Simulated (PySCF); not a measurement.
# C5H5N: runs on many settings

Which settings matter for C5H5N (`C#CC#CCN`)?

The runs use PySCF 2.14.0, with density-fitted response routines of our own; the level of theory stands in each step. All values are computed, except where a source is named. Atoms are numbered from 0 throughout.

## (1) The starting structure

11 atoms, charge 0, multiplicity 1; geometry from: GFN2-xTB.

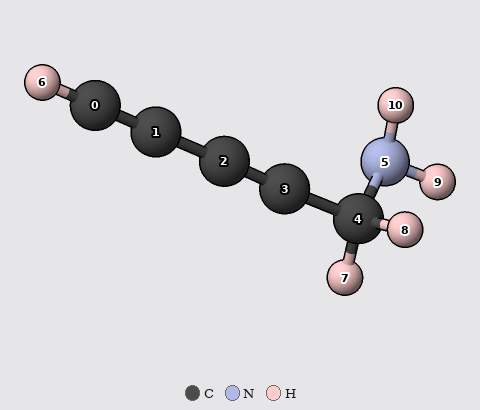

The starting geometry (carbon dark grey, nitrogen light blue, hydrogen pink), atoms numbered; sticks join atoms by distance.

## (2) J couplings: mPW1PW91/cc-pVTZ

The job: settings as JSON, then the geometry in Å.

```
{"job": {"kind": "j", "xc": "mPW1PW91", "basis": "cc-pVTZ", "scf": {"level_shift": 0.1}}, "charge": 0, "multiplicity": 1}
C      3.645446    -0.340204     0.505404
C      2.470995    -0.316325     0.240345
C      1.144628    -0.281019    -0.054239
C     -0.031706    -0.273805    -0.322673
C     -1.444108    -0.209062    -0.635359
N     -2.144501     0.619195     0.340203
H      4.667120    -0.364032     0.738365
H     -1.866565    -1.219848    -0.579022
H     -1.550098     0.147035    -1.678820
H     -3.128382     0.683942     0.104992
H     -1.757403     1.556792     0.354760
```

Method: mPW1PW91/cc-pVTZ indirect spin-spin coupling, non-relativistic, gas phase.

Launch:

```console
OMP_NUM_THREADS=1 python probes_run.py task.json out
```

One launch serves the whole session: the jobs run in the order shown.

Output:

```text
final grid: 93896 points
cycle   1  E = -248.1282192835  dE =  8.850e-01  |g| = 4.215e-01  |ddm| = 8.088e+00
cycle   2  E = -248.1461611598  dE = -1.794e-02  |g| = 3.470e-01  |ddm| = 2.252e+00
cycle   3  E = -248.1699719455  dE = -2.381e-02  |g| = 6.467e-02  |ddm| = 6.444e-01
cycle   4  E = -248.1707133276  dE = -7.414e-04  |g| = 2.859e-02  |ddm| = 1.802e-01
cycle   5  E = -248.1708685752  dE = -1.552e-04  |g| = 1.125e-02  |ddm| = 6.923e-02
cycle   6  E = -248.1708968240  dE = -2.825e-05  |g| = 1.778e-03  |ddm| = 2.280e-02
cycle   7  E = -248.1708973591  dE = -5.352e-07  |g| = 9.895e-04  |ddm| = 5.157e-03
cycle   8  E = -248.1708975998  dE = -2.407e-07  |g| = 1.482e-04  |ddm| = 1.987e-03
cycle   9  E = -248.1708976055  dE = -5.692e-09  |g| = 6.157e-05  |ddm| = 5.423e-04
cycle  10  E = -248.1708976066  dE = -1.077e-09  |g| = 1.944e-05  |ddm| = 2.770e-04
cycle  11  E = -248.1708976067  dE = -1.621e-10  |g| = 4.798e-06  |ddm| = 7.848e-05
level shift removed, Fock matrix diagonalised once more
converged SCF energy = -248.1708976067

Indirect spin-spin couplings (Hz)
  i      j    bonds     total        FC       PSO       DSO        SD
  0 C    1 C    1    263.077   255.053     7.940     0.083         -
  0 C    2 C    2     21.910    23.633    -1.567    -0.157         -
  0 C    3 C    3     11.397     3.081     8.429    -0.113         -
  0 C    4 C    4     -0.477    -0.707     0.288    -0.057         -
  0 C    5 N    5     -0.475    -0.426    -0.038     0.016    -0.027
  0 C    6 H    1    243.633   245.183    -1.937     0.387         -
  0 C    7 H    5      1.377     1.192     0.390    -0.205         -
  0 C    8 H    5      1.313     1.134     0.381    -0.202         -
  0 C    9 H    6      0.169     0.133     0.259    -0.223         -
  1 C    2 C    1    171.615   173.827    -2.430     0.218         -
  1 C    3 C    2     21.895    23.387    -1.360    -0.132         -
  1 C    4 C    3      3.300     3.307     0.052    -0.058         -
  1 C    5 N    4      1.527     1.522    -0.016     0.013     0.008
  1 C    6 H    2     54.682    50.249     5.660    -1.227         -
  1 C    7 H    4     -4.225    -4.171     0.151    -0.205         -
  1 C    8 H    4     -3.984    -3.932     0.147    -0.199         -
  1 C    9 H    5     -0.428    -0.392     0.219    -0.256         -
  2 C    3 C    1    262.807   255.089     7.565     0.154         -
  2 C    4 C    2     13.358    13.621    -0.146    -0.117         -
  2 C    5 N    3     -1.175    -1.145    -0.025     0.022    -0.028
  2 C    6 H    3      6.811     7.375    -0.049    -0.516         -
  2 C    7 H    3      3.386     3.058     0.710    -0.382         -
  2 C    8 H    3      3.159     2.847     0.675    -0.363         -
  2 C    9 H    4      1.626     1.553     0.518    -0.445         -
  3 C    4 C    1     62.623    64.292    -1.893     0.224         -
  3 C    5 N    2     -1.782    -1.936     0.092    -0.005     0.067
  3 C    6 H    4      0.972    -1.338     2.664    -0.354         -
  3 C    7 H    2    -11.752   -11.539    -0.109    -0.104         -
  3 C    8 H    2     -7.992    -7.763    -0.139    -0.090         -
  3 C    9 H    3     12.441    12.527     0.491    -0.577         -
  3 C   10 H    3      1.969     1.929    -0.025     0.065         -
  4 C    5 N    1     -0.593     0.519    -0.318    -0.071    -0.723
  4 C    6 H    5      1.258     1.234     0.224    -0.200         -
  4 C    7 H    1    119.040   117.537     0.664     0.839         -
  4 C    8 H    1    116.586   115.018     0.728     0.840         -
  4 C    9 H    2     -0.739    -0.813     0.494    -0.420         -
  4 C   10 H    2     -2.537    -2.628     0.506    -0.414         -
  5 N    6 H    6      0.889     0.892    -0.059     0.060    -0.005
  5 N    7 H    2     -0.494    -0.324    -0.278     0.098     0.010
  5 N    8 H    2     -0.232    -0.227    -0.215     0.151     0.059
  5 N    9 H    1    -52.192   -48.993    -2.805    -0.232    -0.162
  5 N   10 H    1    -53.910   -50.844    -2.678    -0.243    -0.145
  6 H    7 H    6     -2.517    -2.445     0.660    -0.731         -
  6 H    8 H    6     -2.373    -2.301     0.652    -0.724         -
  6 H    9 H    7     -0.346    -0.244     0.664    -0.766         -
  7 H    8 H    2    -15.841   -15.694     2.159    -2.306         -
  7 H    9 H    3      2.080     2.097     0.861    -0.878         -
  7 H   10 H    3     13.042    13.516     3.320    -3.794         -
  8 H    9 H    3      2.733     2.798     0.865    -0.930         -
  8 H   10 H    3      1.624     1.738     0.985    -1.099         -
  9 H   10 H    2     -8.004    -8.521     5.198    -4.682         -
```

Run time: 37 s. Hardware: 1 thread of Arm Neoverse V1, shared host; peak memory 0.86 GiB.

This basis has no tight s functions, so the Fermi-contact terms are rough.

Beyond four bonds or across contacts, the largest of 1 Hz or more: H6–H7 -2.5 Hz, H6–H8 -2.4 Hz, C0–H7 1.4 Hz, C0–H8 1.3 Hz.

Couplings of 1 Hz or more over one to four bonds, nine at most for each number, with means over like pairs (isotopes 13C, 1H, 15N):

```csv
pair,bonds,J (Hz),Fermi contact (Hz)
C0–C1,1,263.1,255.1
C2–C3,1,262.8,255.1
C0–H6,1,243.6,245.2
C1–C2,1,171.6,173.8
C4–H7,1,117.8,116.3
C3–C4,1,62.6,64.3
N5–H9,1,-53.1,-49.9
C1–H6,2,54.7,50.2
C0–C2,2,21.9,23.6
C1–C3,2,21.9,23.4
H7–H8,2,-15.8,-15.7
C2–C4,2,13.4,13.6
C3–H7,2,-9.9,-9.7
H9–H10,2,-8.0,-8.5
C3–N5,2,-1.8,-1.9
C4–H9,2,-1.6,-1.7
C0–C3,3,11.4,3.1
C3–H9,3,7.2,7.2
C2–H6,3,6.8,7.4
H7–H9,3,4.9,5.0
C1–C4,3,3.3,3.3
C2–H7,3,3.3,3.0
C2–N5,3,-1.2,-1.1
C1–H7,4,-4.1,-4.1
C1–N5,4,1.5,1.5
```

Means hide unlike values in this fixed geometry: C3–H9 from 2.0 to 12.4 Hz; H7–H9 from 1.6 to 13.0 Hz. They hold only if the pairs exchange fast.

The spin-dipole term was solved for some atoms only; pairs without it lack that part.

Quadrupole couplings from the field gradients of the same density:

| atom | isotope | eQq/h (MHz) | η |
| --- | --- | --- | --- |
| N5 | 14N | -5.437 | 0.25 |

## (3) Nuclear shieldings: X3LYP/def2-SVPD

Same as in step 2 but for these lines:

```diff
@@ -1,2 +1,2 @@
-{"job": {"kind": "j", "xc": "mPW1PW91", "basis": "cc-pVTZ", "scf": {"level_shift": 0.1}}, "charge": 0, "multiplicity": 1}
+{"job": {"kind": "nmr", "xc": "X3LYP", "basis": "def2-SVPD", "pop": true, "scf": {"damp": 0.2}}, "charge": 0, "multiplicity": 1}
 C      3.645446    -0.340204     0.505404
```

With the program's defaults for keys left out, this is: GIAO X3LYP/def2-SVPD NMR shielding, non-relativistic, gas phase.

Output:

```text
damping 0.20 in the first 6 cycles
final grid: 93896 points
cycle   1  E = -247.8206999968  dE =  8.321e-01  |g| = 4.249e-01  |ddm| = 2.502e+01
cycle   2  E = -247.8435001055  dE = -2.280e-02  |g| = 3.156e-01  |ddm| = 4.864e+00
cycle   3  E = -247.8417958047  dE =  1.704e-03  |g| = 3.322e-01  |ddm| = 2.497e+00
cycle   4  E = -247.8237596893  dE =  1.804e-02  |g| = 4.250e-01  |ddm| = 2.201e+00
cycle   5  E = -247.7685749968  dE =  5.518e-02  |g| = 6.285e-01  |ddm| = 2.316e+00
cycle   6  E = -247.3668106692  dE =  4.018e-01  |g| = 1.392e+00  |ddm| = 4.030e+00
cycle   7  E = -246.0196639740  dE =  1.347e+00  |g| = 2.593e+00  |ddm| = 8.521e+00
cycle   8  E = -247.8466635157  dE = -1.827e+00  |g| = 2.752e-01  |ddm| = 7.482e+00
cycle   9  E = -247.8332356953  dE =  1.343e-02  |g| = 3.425e-01  |ddm| = 1.714e+00
cycle  10  E = -247.8665298880  dE = -3.329e-02  |g| = 4.418e-02  |ddm| = 6.607e-01
cycle  11  E = -247.8670276540  dE = -4.978e-04  |g| = 1.234e-02  |ddm| = 2.311e-01
cycle  12  E = -247.8670601718  dE = -3.252e-05  |g| = 2.851e-03  |ddm| = 5.208e-02
cycle  13  E = -247.8670620728  dE = -1.901e-06  |g| = 5.860e-04  |ddm| = 2.033e-02
cycle  14  E = -247.8670621612  dE = -8.842e-08  |g| = 1.737e-04  |ddm| = 3.485e-03
cycle  15  E = -247.8670621695  dE = -8.233e-09  |g| = 3.082e-05  |ddm| = 1.087e-03
cycle  16  E = -247.8670621697  dE = -2.832e-10  |g| = 1.450e-05  |ddm| = 1.915e-04
converged SCF energy = -247.8670621697

GIAO shielding tensors (ppm)
atom      isotropic    diamagn.    paramagn.     s11        s22        s33       span
  0 C      131.278     256.665    -125.388     62.235     65.991    265.607    203.371
  1 C      128.453     171.911     -43.458     47.494     48.434    289.431    241.937
  2 C      125.266     166.049     -40.783     57.394     61.334    257.070    199.676
  3 C      120.567     255.963    -135.396     28.774     32.242    300.684    271.911
  4 C      157.131     260.968    -103.837    141.660    152.023    177.709     36.048
  5 N      237.531     287.140     -49.609    197.509    248.866    266.218     68.709
  6 H       30.850      48.591     -17.740     25.654     25.690     41.206     15.552
  7 H       28.176      29.824      -1.648     23.674     27.796     33.059      9.384
  8 H       27.643      31.033      -3.390     22.029     27.622     33.278     11.250
  9 H       31.220      30.959       0.262     24.165     28.232     41.264     17.099
 10 H       31.232      29.950       1.282     24.778     30.236     38.682     13.904
```

It took 18 s on 1 thread of Arm Neoverse V1, shared host; peak memory 0.64 GiB.

Shifts follow as δ = σ(reference) − σ, with reference shieldings (ppm) from runs at the same level and on the same kind of geometry: 1H TMS 31.98, 13C TMS 190.5, 15N NH3 267.1. The references are single molecules in the gas phase, so shifts against H2O, NH3, PH3, H3PO4 or CFCl3 are not on the usual liquid scales and can be off by tens of ppm. Atoms listed in one row are averaged.

```csv
atoms,environment,σ (ppm),δ (ppm)
C3,alkyne carbon,120.6,69.9
C2,alkyne carbon,125.3,65.2
C1,alkyne carbon,128.5,62.0
C0,terminal alkyne carbon,131.3,59.2
C4,propargylic sp3 CH2 bonded to N,157.1,33.3
"H7, H8",hydrogen on a propargylic sp3 CH2 bonded to N,27.91,4.07
H6,hydrogen on a terminal alkyne carbon,30.85,1.13
"H9, H10",hydrogen on an amine nitrogen,31.23,0.75
N5,amine nitrogen,237.5,29.6
```

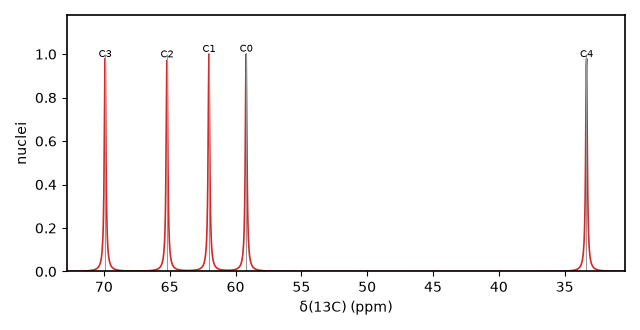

13C lines at the computed shifts, without couplings. Lines are broadened to a width of 0.15 ppm (Lorentzian).

Charges from the same density, by scheme (e):

```
atoms    IAO  Hirshfeld  ESP fit
   C0  -0.20      -0.08    -0.39
   C1  -0.02      -0.03     0.08
   C2  -0.06      -0.05     0.00
   C3   0.00      -0.01    -0.18
   C4  -0.14       0.00     0.35
   N5  -0.58      -0.21    -0.84
```

ESP fit charges:

| atom | value (e) |
| --- | --- |
| C0 | -0.39 |
| C1 | 0.08 |
| C2 | 0.00 |
| C3 | -0.18 |
| C4 | 0.35 |
| N5 | -0.84 |
| H6 | 0.29 |
| H7 | 0.06 |
| H8 | -0.01 |
| H9 | 0.31 |
| H10 | 0.34 |

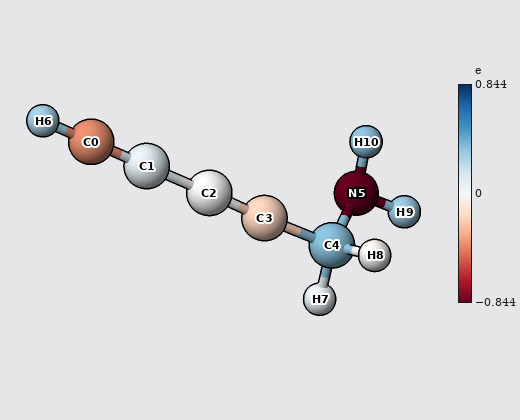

ESP fit charges, as colours on the atoms.

Mulliken charges and Mayer bond orders break down with diffuse functions, so they are left out here.

With diffuse functions Mulliken charges and Mayer bond orders lose their meaning; the other schemes are steadier.

(Part 1 of 2 ends here.)
